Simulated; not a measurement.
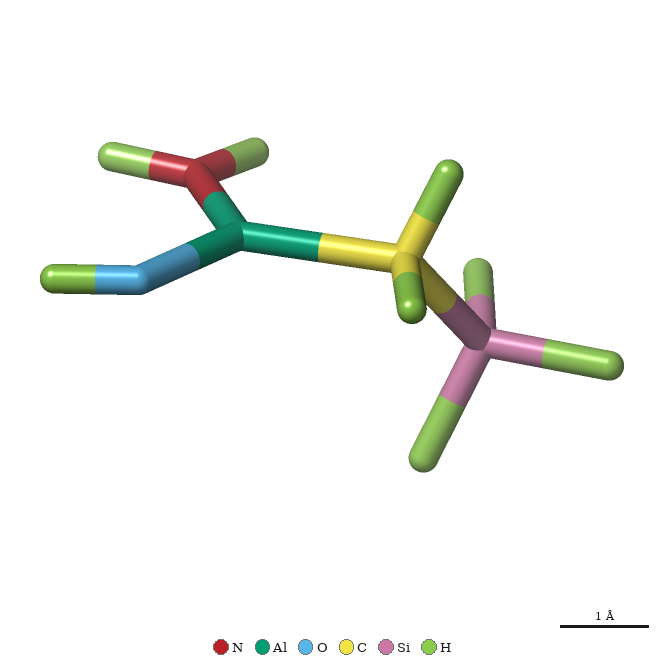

Starting geometry of the run.

Input:

```yaml
crystal:
  periodic: [false, false, false]
  atoms:
    - {symbol: N, position_ang: [1.831924, 0.328604, 1.029210]}
    - {symbol: Al, position_ang: [0.567226, -0.851242, 0.589783]}
    - {symbol: O, position_ang: [0.232809, -2.248421, 1.542137]}
    - {symbol: C, position_ang: [-0.553029, -0.541428, -0.982200]}
    - {symbol: Si, position_ang: [-1.316625, 1.179902, -0.995327]}
    - {symbol: H, position_ang: [2.485036, 0.279470, 1.813321]}
    - {symbol: H, position_ang: [1.996326, 1.187985, 0.498901]}
    - {symbol: H, position_ang: [0.670061, -2.460268, 2.380050]}
    - {symbol: H, position_ang: [-1.357346, -1.307984, -1.000991]}
    - {symbol: H, position_ang: [0.048167, -0.669920, -1.909273]}
    - {symbol: H, position_ang: [-2.118926, 1.413174, 0.261017]}
    - {symbol: H, position_ang: [-0.235482, 2.233039, -1.039611]}
    - {symbol: H, position_ang: [-2.229939, 1.422388, -2.172116]}
basis:
  gaussian: {orbitals: def2-TZVP}
hamiltonian: {xc: pbe0, dispersion: d4}
relax: {f_tol: 0.005, max_steps: 150}
```

What the program printed (its end):

```
1385 factors; their error is unknown
mean field -19172.63765708 eV, -704.5814382172 hartree, gradient 5.3e-5 eV, S^2 0.000000; 1 other end points of the search recorded, 0 dependent functions left out
the calculation of the forces begins
reference -19172.63769563 eV, -704.5814396337 hartree; 28, 28 occupied and 187, 187 virtual orbitals, 1385 factors
Total energy: -19172.86781318 eV, -704.5898962979 hartree
Atom 0 at     1.828694     0.308734     1.034771 Å, force    -0.002260    -0.003638     0.001079 eV/Å
Atom 1 at     0.551898    -0.835347     0.605381 Å, force     0.000785     0.001650     0.000534 eV/Å
Atom 2 at     0.256740    -2.226633     1.532553 Å, force     0.003181     0.002903    -0.001557 eV/Å
Atom 3 at    -0.566894    -0.516641    -0.948539 Å, force    -0.000814    -0.003512    -0.002078 eV/Å
Atom 4 at    -1.324829     1.181873    -1.008237 Å, force    -0.000300     0.002605    -0.000987 eV/Å
Atom 5 at     2.466559     0.232883     1.809448 Å, force     0.000338     0.000976     0.000092 eV/Å
Atom 6 at     2.003072     1.161183     0.527212 Å, force    -0.000114     0.001647    -0.000662 eV/Å
Atom 7 at     0.729928    -2.461806     2.327611 Å, force    -0.002047    -0.000719    -0.000417 eV/Å
Atom 8 at    -1.357408    -1.273696    -0.972151 Å, force    -0.000940    -0.000789     0.001681 eV/Å
Atom 9 at     0.036949    -0.652212    -1.853878 Å, force    -0.000348    -0.000658     0.000265 eV/Å
Atom 10 at    -2.141307     1.438223     0.211793 Å, force     0.000837    -0.000826     0.001526 eV/Å
Atom 11 at    -0.257398     2.221337    -1.058794 Å, force     0.001372     0.001017     0.001649 eV/Å
Atom 12 at    -2.205802     1.387402    -2.192270 Å, force     0.000312    -0.000655    -0.001125 eV/Å
Dipole moment:     0.381179    -0.003430     0.157702 e Å
```

Cost: a run of the PBE0-D4/def2-TZVP relaxation behind this (13 atoms in its input) took 36 s on 4 threads of Arm Neoverse V1. The host was shared, and the program was a development build.
